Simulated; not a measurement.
## Single-point calculation of C11H23HfN3

C11H23HfN3 (HfCp(NMe2)3), set up with RKS SPW92/def2-TZVP.

The geometry comes from this level: PBE-D4/def2-SVP.

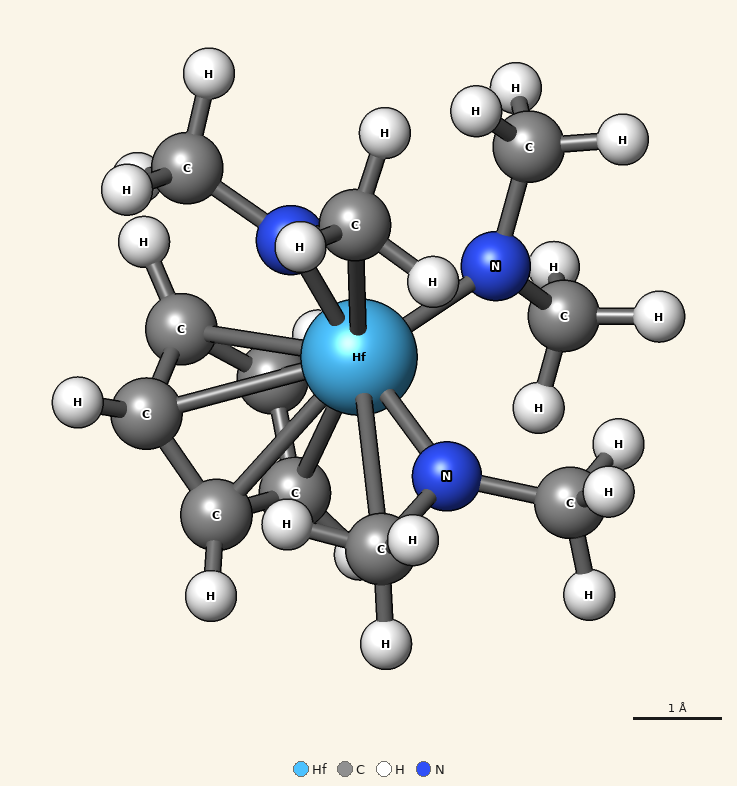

**Figure 1.** The input geometry (ball-and-stick view, seen at a tilt). Sticks mark near contacts. Bond lengths as drawn: C–C 1.42 to 1.43 Å, C–H 1.10 to 1.12 Å, C–Hf 2.56 to 3.06 Å, C–N 1.45 to 1.46 Å and Hf–N 2.07 to 2.08 Å.

The input
```yaml
crystal:
  periodic: [true, true, true]
  atoms:
    - {symbol: Hf, position_ang: [-0.025490, 0.006233, 0.296140]}
    - {symbol: C, position_ang: [-1.242484, -0.088116, 2.542273]}
    - {symbol: C, position_ang: [-0.561165, 1.164958, 2.545603]}
    - {symbol: C, position_ang: [0.838744, 0.901580, 2.587222]}
    - {symbol: C, position_ang: [1.024262, -0.514880, 2.616327]}
    - {symbol: C, position_ang: [-0.261513, -1.126584, 2.591251]}
    - {symbol: H, position_ang: [-2.330532, -0.236371, 2.520716]}
    - {symbol: H, position_ang: [-1.029439, 2.156836, 2.519825]}
    - {symbol: H, position_ang: [1.630658, 1.661383, 2.604717]}
    - {symbol: H, position_ang: [1.987795, -1.039302, 2.652455]}
    - {symbol: H, position_ang: [-0.468842, -2.203868, 2.612890]}
    - {symbol: N, position_ang: [1.892958, -0.009400, -0.499797]}
    - {symbol: C, position_ang: [2.047433, -0.545143, -1.846108]}
    - {symbol: C, position_ang: [3.173359, 0.404992, 0.035171]}
    - {symbol: H, position_ang: [2.456685, 0.220064, -2.552197]}
    - {symbol: H, position_ang: [1.073596, -0.889362, -2.250076]}
    - {symbol: H, position_ang: [2.751961, -1.414150, -1.872511]}
    - {symbol: H, position_ang: [3.075588, 0.820267, 1.055758]}
    - {symbol: H, position_ang: [3.902644, -0.443126, 0.081516]}
    - {symbol: H, position_ang: [3.650399, 1.194066, -0.598105]}
    - {symbol: N, position_ang: [-0.927816, 1.609710, -0.648066]}
    - {symbol: C, position_ang: [-2.280991, 2.008177, -0.318171]}
    - {symbol: C, position_ang: [-0.300918, 2.521591, -1.584477]}
    - {symbol: H, position_ang: [-2.329395, 3.022622, 0.154166]}
    - {symbol: H, position_ang: [-2.753975, 1.291429, 0.387479]}
    - {symbol: H, position_ang: [-2.936668, 2.044745, -1.223686]}
    - {symbol: H, position_ang: [0.725899, 2.185385, -1.830006]}
    - {symbol: H, position_ang: [-0.876257, 2.593627, -2.541022]}
    - {symbol: H, position_ang: [-0.228799, 3.562488, -1.178474]}
    - {symbol: N, position_ang: [-0.942547, -1.598677, -0.645323]}
    - {symbol: C, position_ang: [-0.462720, -2.940629, -0.383200]}
    - {symbol: C, position_ang: [-2.087356, -1.586021, -1.532011]}
    - {symbol: H, position_ang: [-1.222618, -3.583836, 0.130821]}
    - {symbol: H, position_ang: [0.445007, -2.924732, 0.259181]}
    - {symbol: H, position_ang: [-0.177605, -3.472061, -1.325859]}
    - {symbol: H, position_ang: [-2.412504, -0.546538, -1.735978]}
    - {symbol: H, position_ang: [-1.854388, -2.064441, -2.517280]}
    - {symbol: H, position_ang: [-2.962985, -2.142946, -1.111154]}
basis:
  gaussian: {orbitals: def2-TZVP, fitting: {mean_field: def2-universal-jkfit}}
hamiltonian: {xc: {name: SPW92}}
scf: {omitted_lower_state_checks: [starts]}
output: {forces: true}
```

Launch command:
```bash
dft run in.yaml --threads 2 --pin off --events-out ev --progress --plain --max-ram 22528MiB --backend cuda --devices 0, --max-vram 18GiB
```

Log
```
Error: YAML parse error: error: line 2 column 3: crystal: missing field `lattice` (a structure is typed as `lattice` and `atoms`, a molecule's as `atoms` in Å alone, or read from a run's directory, `checkpoint`)
 --> <input>:2:3
  |
1 | crystal:
2 |   periodic: [true, true, true]
  |   ^ crystal: missing field `lattice` (a structure is typed as `lattice` and `atoms`, a molecule's as `atoms` in Å alone, or read from a run's directory, `checkpoint`)
3 |   atoms:
4 |     - {symbol: Hf, position_ang: [-0.025490, 0.006233, 0.296140]}
  |
```

What the run reported

- outcome: refused by the program
- hardware: 2 CPU threads, shared host

What went wrong

A setting was made wrong on purpose: periodic. The program refused the input: “YAML parse error: error: line 2 column 3: crystal: missing field `lattice` (a structure is typed as `lattice` and `atoms`, a molecule's as `atoms` in Å alone, or read from a run's directory, `checkpoint`) --> <input>:2:3 | 1 | crystal: 2 | periodic: [true, true, true] | ^ crystal: missing field `lattice` (a structure …”

Time and hardware: the run behind this (38 atoms in its input) lasted 0.05 s of wall time on one NVIDIA H100 GPU, with 2 threads of AMD EPYC 7R13. The machine and GPU were shared with other jobs. The program was a development build.
